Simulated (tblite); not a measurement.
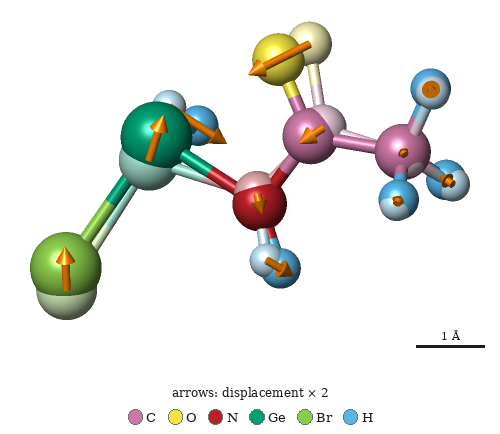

A relaxation of C2H5BrGeNO (multiplicity 2). The starting structure is drawn faded, the final one solid; orange arrows show the displacements, magnified 2 times. The two geometries are superimposed by the best rigid fit.

The picture is a ball-and-stick view, seen at a tilt.

These are results of GFN2-xTB geometry optimisation, gas phase (tblite 0.8.0), not measurements. 

Q: Describe the change and its energy.

A: The O atom moves most after the best rigid fit: 0.55 Å. By element the largest moves are O 0.55 Å, H 0.52 Å, Ge 0.38 Å, Br 0.34 Å, C 0.22 Å, N 0.15 Å. Some distances before and after: Ge–O 3.088 → 2.375 Å, C–N 1.424 → 1.320 Å, Ge–N 1.887 → 1.975 Å, Br–Ge 2.310 → 2.389 Å. Bond angles that change, for instance: C–N–Ge 120.7° → 100.0°, Ge–N–H 118.3° → 138.8°, N–Ge–H 110.9° → 96.2°. Among other motions, groups turn about Ge–N by about 20°. The energy falls by 22.3 kcal/mol in 44 geometry steps. Cost: 0.22 s on 1 thread of Arm Neoverse V2 (shared host).
